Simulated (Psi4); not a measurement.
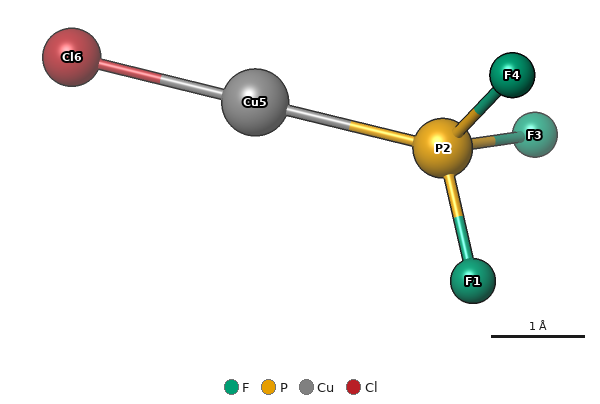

The structure (ball-and-stick view, seen at a tilt; atoms are numbered from 1 in the order of the input). Sticks mark near contacts. Bond lengths as drawn: Cl–Cu 2.08 Å, Cu–P 2.12 Å and F–P 1.55 Å.

# CuPClF₃: property calculation

The run: property calculation of CuPClF₃, SMILES F[P+](F)(F)[Cu-][Cl]. Method and program: PBE0/def2-TZVPP, RKS, dispersion D4 (Psi4 1.11).

The geometry was optimised with PBE0/def2-TZVP.

The input (clcuf3p.py):
```python
import psi4

psi4.set_memory('3300 MB')
psi4.set_num_threads(2)
psi4.set_output_file('clcuf3p.out', False)

with open('clcuf3p.xyz') as f:
    atoms = ''.join(f.readlines()[2:])
molecule = psi4.geometry('0 1\n' + atoms + 'symmetry c1')

psi4.set_options({
    'scf_type': 'df',
    'dft_radial_points': 99,
    'dft_spherical_points': 590,
})

E, wfn = psi4.energy("pbe0-d4/def2-TZVPP", return_wfn=True)
psi4.oeprop(wfn, "DIPOLE", "MULLIKEN_CHARGES", "LOWDIN_CHARGES", "WIBERG_LOWDIN_INDICES", title="PBE0-D4")
print(f'pbe0-d4/def2-TZVPP energy: {E:.10f} Eh')
```

File clcuf3p.xyz:
```
6
ClCuF3P
F      0.631223    -0.770096     1.657520
P      0.364587    -0.500705     0.158673
F     -0.058251    -1.918105    -0.291279
F      1.818327    -0.481119    -0.367109
Cu    -0.895641     1.131165    -0.354405
Cl    -2.121197     2.733119    -0.857816
```

Run on 2 threads of Intel Xeon @ 2.50GHz (Skylake/Cascade Lake), 189 GiB of memory available, shared host.

Launch command:
```bash
python clcuf3p.py
```

Output:
```
Psi4 1.11 release

   => Loading Basis Set <=

    Name: DEF2-TZVPP
    Role: ORBITAL
    Keyword: BASIS

   => PBE0-D4(BJ,EEQ)ATM: Empirical Dispersion <=

        a1 =       0.400856
        a2 =       5.029288
       alp =      16.000000
        s6 =       1.000000
        s8 =       1.200655
        s9 =       1.000000
        ga =       3.000000
        gc =       2.000000
        wf =       6.000000

         ---------------------------------------------------------
                                   SCF
                              RKS Reference
                        2 Threads,   3147 MiB Core
         ---------------------------------------------------------

  ==> Geometry <==

    Molecular point group: c1
    Full point group: C1

    Geometry (in Angstrom), charge = 0, multiplicity = 1:

       Center              X                  Y                   Z               Mass
    ------------   -----------------  -----------------  -----------------  -----------------
         F            1.028359082449    -1.259891664782     1.810332111113    18.998403162730
         P            0.761723082449    -0.990500664782     0.311485111113    30.973761998420
         F            0.338885082449    -2.407900664782    -0.138466888887    18.998403162730
         F            2.215463082449    -0.970914664782    -0.214296888887    18.998403162730
         CU          -0.498504917551     0.641369335218    -0.201592888887    62.929597720000
         CL          -1.724060917551     2.243323335218    -0.705003888887    34.968852682000

  Running in c1 symmetry.

  Rotational constants: A =      0.15868  B =      0.02491  C =      0.02490 [cm^-1]
  Rotational constants: A =   4757.22163  B =    746.64403  C =    746.63033 [MHz]
  Nuclear repulsion =  637.537976102065954

  Charge       = 0
  Multiplicity = 1
  Electrons    = 88
  Nalpha       = 44
  Nbeta        = 44

  ==> Algorithm <==

  SCF Algorithm Type is DF.
  DIIS enabled.
  MOM disabled.
  Fractional occupation disabled.
  Guess Type is SAD.
  Energy threshold   = 1.00e-06
  Density threshold  = 1.00e-06
  Integral threshold = 1.00e-12

  ==> Primary Basis <==

  Basis Set: DEF2-TZVPP
    Blend: DEF2-TZVPP
    Number of shells: 79
    Number of basis functions: 241
    Number of Cartesian functions: 284
    Spherical Harmonics?: true
    Max angular momentum: 4

  ==> DFT Potential <==

   => LibXC <=

    Version 7.1.2

   => Composite Functional: PBE0-D4BJEEQATM <=

    PBE0-d4bjeeqatm Hyb-GGA Exchange-Correlation Functional

    Deriv               =              1
    GGA                 =           TRUE
    Meta                =          FALSE

    Exchange Hybrid     =           TRUE
    MP2 Hybrid          =          FALSE

   => Exchange Functionals <=

    0.7500   Perdew, Burke & Ernzerhof

   => Exact (HF) Exchange <=

    0.2500               HF

   => Correlation Functionals <=

    1.0000   Perdew, Burke & Ernzerhof

   => LibXC Density Thresholds  <==

    XC_HYB_GGA_XC_PBEH:  1.00E-15

   => Molecular Quadrature <=

    Radial Scheme          =       TREUTLER
    Pruning Scheme         =           NONE
    Nuclear Scheme         =       TREUTLER

    Blocking Scheme        =         OCTREE
    BS radius alpha        =              1
    Pruning alpha          =              1
    Radial Points          =             99
    Spherical Points       =            590
    Total Points           =         335241
    Total Blocks           =           2501
    Max Points             =            256
    Max Functions          =            210
    Weights Tolerance      =       1.00E-15

   => Loading Basis Set <=

    Name: (DEF2-TZVPP AUX)
    Role: JKFIT
    Keyword: DF_BASIS_SCF

  ==> Integral Setup <==

  DFHelper Memory: AOs need 0.291 GiB; user supplied 1.100 GiB.
  SCF_SUBTYPE=INCORE selected. In-core MEM_DF algorithm will be used.
  Using in-core AOs.

  ==> MemDFJK: Density-Fitted J/K Matrices <==

    J tasked:                   Yes
    K tasked:                   Yes
    wK tasked:                   No
    Memory [MiB]:              1126
    Algorithm:                 Core
    Schwarz Cutoff:           1E-12
    Mask sparsity (%):      17.1657
    Fitting Condition:        1E-10

   => Auxiliary Basis Set <=

  Basis Set: (DEF2-TZVPP AUX)
    Blend: DEF2-UNIVERSAL-JKFIT
    Number of shells: 209
    Number of basis functions: 751
    Number of Cartesian functions: 966
    Spherical Harmonics?: true
    Max angular momentum: 6

  Cached 100.0% of DFT collocation blocks in 1.205 [GiB].

  Minimum eigenvalue in the overlap matrix is 1.2805903672E-03.
  Reciprocal condition number of the overlap matrix is 2.4795703770E-04.
    Using symmetric orthogonalization.

  ==> Pre-Iterations <==

  SCF Guess: Superposition of Atomic Densities via on-the-fly atomic UHF (no occupation information).

   -------------------------
    Irrep   Nso     Nmo
   -------------------------
     A        241     241
   -------------------------
    Total     241     241
   -------------------------

  ==> Iterations <==

                           Total Energy        Delta E     RMS |[F,P]|

   @DF-RKS iter SAD: -2739.02506843151741   -2.73903e+03   0.00000e+00
   @DF-RKS iter   1: -2737.53083536693794    1.49423e+00   1.85319e-02 ADIIS/DIIS
   @DF-RKS iter   2: -2694.04467151434483    4.34862e+01   3.95460e-02 ADIIS/DIIS
   @DF-RKS iter   3: -2740.05757498796811   -4.60129e+01   6.30816e-03 ADIIS/DIIS
   @DF-RKS iter   4: -2740.43772603144589   -3.80151e-01   6.58788e-03 ADIIS/DIIS
   @DF-RKS iter   5: -2741.14099073283751   -7.03265e-01   1.01325e-03 ADIIS/DIIS
   @DF-RKS iter   6: -2741.15878847347449   -1.77977e-02   5.58979e-04 ADIIS/DIIS
   @DF-RKS iter   7: -2741.16397169539823   -5.18322e-03   1.07033e-04 ADIIS/DIIS
   @DF-RKS iter   8: -2741.16413908663662   -1.67391e-04   3.28366e-05 DIIS
   @DF-RKS iter   9: -2741.16415941823971   -2.03316e-05   5.43762e-06 DIIS
   @DF-RKS iter  10: -2741.16416006033933   -6.42100e-07   2.32207e-06 DIIS
   @DF-RKS iter  11: -2741.16416018721065   -1.26871e-07   6.62688e-07 DIIS
  Energy and wave function converged.

  ==> Post-Iterations <==

   Electrons on quadrature grid:
      Ntotal   =   88.0000003943 ; deviation = 3.943e-07

    Orbital Energies [Eh]
    ---------------------

    Doubly Occupied:

       1A   -323.395921     2A   -101.645327     3A    -77.429819
       4A    -38.998865     5A    -34.167395     6A    -34.163904
       7A    -34.163896     8A    -24.866301     9A    -24.866273
      10A    -24.866184    11A     -9.471317    12A     -7.201776
      13A     -7.198989    14A     -7.198988    15A     -6.808060
      16A     -4.945743    17A     -4.945742    18A     -4.939703
      19A     -4.415200    20A     -2.899195    21A     -2.888805
      22A     -2.888792    23A     -1.376843    24A     -1.323461
      25A     -1.323414    26A     -0.777897    27A     -0.753991
      28A     -0.641747    29A     -0.641725    30A     -0.616203
      31A     -0.567801    32A     -0.567771    33A     -0.528479
      34A     -0.528451    35A     -0.511788    36A     -0.461007
      37A     -0.371672    38A     -0.371667    39A     -0.360746
      40A     -0.352640    41A     -0.352640    42A     -0.306032
      43A     -0.284475    44A     -0.284469

    Virtual:

      45A     -0.067701    46A     -0.067637    47A     -0.002674
      48A      0.046199    49A      0.094694    50A      0.094877
      51A      0.139001    52A      0.162766    53A      0.162823
      54A      0.180413    55A      0.201674    56A      0.201680
      57A      0.211101    58A      0.268934    59A      0.268993
      60A      0.292367    61A      0.332759    62A      0.364785
      63A      0.364890    64A      0.399028    65A      0.399030
      66A      0.423610    67A      0.443308    68A      0.443647
      69A      0.496460    70A      0.496577    71A      0.505864
      72A      0.536905    73A      0.537306    74A      0.549974
      75A      0.574448    76A      0.574560    77A      0.579521
      78A      0.628443    79A      0.640155    80A      0.640255
      81A      0.708760    82A      0.708884    83A      0.754513
      84A      0.754926    85A      0.786657    86A      0.865369
      87A      0.865513    88A      0.867738    89A      0.948109
      90A      0.948998    91A      0.961274    92A      0.961429
      93A      0.988429    94A      1.099663    95A      1.122496
      96A      1.122722    97A      1.155803    98A      1.251633
      99A      1.297207   100A      1.297654   101A      1.369871
     102A      1.407333   103A      1.408440   104A      1.456154
     105A      1.491428   106A      1.492234   107A      1.736581
     108A      1.798809   109A      1.798828   110A      1.870840
     111A      1.871000   112A      1.906248   113A      1.912029
     114A      1.912069   115A      1.927473   116A      1.945310
     117A      1.945756   118A      2.079838   119A      2.083187
     120A      2.083569   121A      2.143172   122A      2.143228
     123A      2.144305   124A      2.144305   125A      2.165262
     126A      2.239996   127A      2.301882   128A      2.302116
     129A      2.340359   130A      2.340484   131A      2.460260
     132A      2.466248   133A      2.466351   134A      2.473202
     135A      2.528304   136A      2.528416   137A      2.549603
     138A      2.630679   139A      2.630747   140A      2.757005
     141A      2.970095   142A      2.970312   143A      3.194665
     144A      3.202417   145A      3.255831   146A      3.255847
     147A      3.358420   148A      3.359056   149A      3.378790
     150A      3.399178   151A      3.401470   152A      3.415025
     153A      3.415082   154A      3.509054   155A      3.590356
     156A      3.590657   157A      3.612752   158A      3.651393
     159A      3.651512   160A      3.766486   161A      3.766670
     162A      3.799263   163A      3.799507   164A      3.975517
     165A      4.033412   166A      4.034299   167A      4.088032
     168A      4.333453   169A      5.540720   170A      5.540962
     171A      5.661089   172A      6.088391   173A      6.088457
     174A      6.592913   175A      6.592952   176A      6.653268
     177A      6.739078   178A      6.759899   179A      6.759991
     180A      6.783001   181A      6.785530   182A      6.785560
     183A      6.786027   184A      6.786088   185A      6.792048
     186A      6.807342   187A      6.807455   188A      6.885096
     189A      6.905641   190A      7.009537   191A      7.009596
     192A      7.019367   193A      7.115119   194A      7.115351
     195A      7.847617   196A      8.004409   197A      8.004604
     198A      8.122065   199A      8.122079   200A      8.199240
     201A      8.199355   202A      8.211738   203A      8.211754
     204A      8.226396   205A      8.277796   206A      8.294216
     207A      8.294483   208A      8.320001   209A      8.477278
     210A      8.497488   211A      8.497518   212A      8.650001
     213A      8.717909   214A      8.759928   215A      8.760203
     216A      9.231888   217A      9.232065   218A     10.831657
     219A     10.831667   220A     11.125626   221A     12.936165
     222A     12.936172   223A     12.939151   224A     12.939159
     225A     12.939486   226A     12.939487   227A     12.944461
     228A     12.944470   229A     12.961595   230A     13.118059
     231A     13.118072   232A     13.120677   233A     13.120690
     234A     13.170943   235A     13.170955   236A     13.345070
     237A     15.356328   238A     25.185078   239A     56.992769
     240A     56.994019   241A     57.019760

    Final Occupation by Irrep:
              A
    DOCC [    44 ]
    NA   [    44 ]
    NB   [    44 ]

  @DF-RKS Final Energy: -2741.16416018721065

   => Energetics <=

    Nuclear Repulsion Energy =            637.5379761020659544
    One-Electron Energy =               -5082.4097619937620038
    Two-Electron Energy =                1816.6736150300923782
    DFT Exchange-Correlation Energy =    -112.9606949615260589
    Empirical Dispersion Energy =          -0.0052943640805691
    VV10 Nonlocal Energy =                  0.0000000000000000
    Total Energy =                      -2741.1641601872106548

Computation Completed

Properties will be evaluated at   0.000000,   0.000000,   0.000000 [a0]

Properties computed using the SCF density matrix

 Multipole Moments:

 ------------------------------------------------------------------------------------
     Multipole            Electronic (a.u.)      Nuclear  (a.u.)        Total (a.u.)
 ------------------------------------------------------------------------------------

 L = 1.  Multiply by 2.5417464519 to convert [e a0] to [Debye]
 Dipole X            :          1.3522407           -0.1804060            1.1718347
 Dipole Y            :         -1.7780887            0.2462965           -1.5317922
 Dipole Z            :          0.5588592           -0.0772297            0.4816295
 Magnitude           :                                                    1.9878508

 ------------------------------------------------------------------------------------

	total time  =         43 seconds =       0.72 minutes

Properties will be evaluated at   0.000000,   0.000000,   0.000000 [a0]

Properties computed using the PBE0-D4 density matrix

 Multipole Moments:

 ------------------------------------------------------------------------------------
     Multipole            Electronic (a.u.)      Nuclear  (a.u.)        Total (a.u.)
 ------------------------------------------------------------------------------------

 L = 1.  Multiply by 2.5417464519 to convert [e a0] to [Debye]
 Dipole X            :          1.3522407           -0.1804060            1.1718347
 Dipole Y            :         -1.7780887            0.2462965           -1.5317922
 Dipole Z            :          0.5588592           -0.0772297            0.4816295
 Magnitude           :                                                    1.9878508

 ------------------------------------------------------------------------------------
  Mulliken Charges: (a.u.)
   Center  Symbol    Alpha    Beta     Spin     Total
       1     F     4.59602  4.59602  0.00000 -0.19204
       2     P     6.98894  6.98894  0.00000  1.02212
       3     F     4.59603  4.59603  0.00000 -0.19207
       4     F     4.59603  4.59603  0.00000 -0.19205
       5    CU    14.50581 14.50581  0.00000 -0.01162
       6    CL     8.71717  8.71717  0.00000 -0.43433

   Total alpha = 44.00000, Total beta = 44.00000, Total charge =  0.00000

  Lowdin Charges: (a.u.)
   Center  Symbol    Alpha    Beta     Spin     Total
       1     F     4.47606  4.47606  0.00000  0.04788
       2     P     7.33271  7.33271  0.00000  0.33457
       3     F     4.47610  4.47610  0.00000  0.04780
       4     F     4.47598  4.47598  0.00000  0.04803
       5    CU    14.76549 14.76549  0.00000 -0.53097
       6    CL     8.47366  8.47366  0.00000  0.05268

  Total alpha = 44.00000, Total beta = 44.00000, Total charge =  0.00000

  Wiberg Bond Indices using Orthogonal Lowdin Orbitals:

  Irrep: 1 Size: 6 x 6

                 1                   2                   3                   4                   5

    1     0.00000000000000     1.73678861178869     0.06413108036709     0.06409258980702     0.09040226786617
    2     1.73678861178869     0.00000000000000     1.73680932953520     1.73662500688010     1.24665425871363
    3     0.06413108036709     1.73680932953520     0.00000000000000     0.06408826801116     0.09024312694632
    4     0.06409258980702     1.73662500688010     0.06408826801116     0.00000000000000     0.09090317766443
    5     0.09040226786617     1.24665425871363     0.09024312694632     0.09090317766443     0.00000000000000
    6     0.00468532801626     0.10476336597586     0.00469591615288     0.00467149748724     1.77281853649632

                 6

    1     0.00468532801626
    2     0.10476336597586
    3     0.00469591615288
    4     0.00467149748724
    5     1.77281853649632
    6     0.00000000000000

  Atomic Valences:

 #  #
 Irrep: 1
      1:    1.960099877845233
      2:    6.561640572893467
      3:    1.959967721012646
      4:    1.960380539849956
      5:    3.291021367686863
      6:    1.891634644128559
```

Standard output:
```
pbe0-d4/def2-TZVPP energy: -2741.1641601872 Eh
```

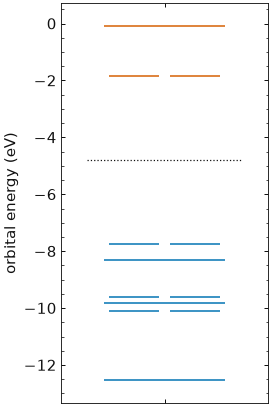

Orbital energies near the frontier; the dotted line parts filled from empty levels, and levels within 0.02 eV of each other stand side by side. Highest filled −7.74 eV, lowest empty −1.84 eV, 5.90 eV apart.

Summary:

| quantity | value |
| --- | --- |
| outcome | converged |
| total energy | −2741.164160 hartree |
| dispersion energy | −0.005294 hartree |
| basis functions | 241 |
| HOMO | −7.74 eV |
| LUMO | −1.84 eV |
| dipole moment | 5.05 D |
| wall time | 47 s (CPU time 1.7 min) |
| peak memory | 1.8 GiB |
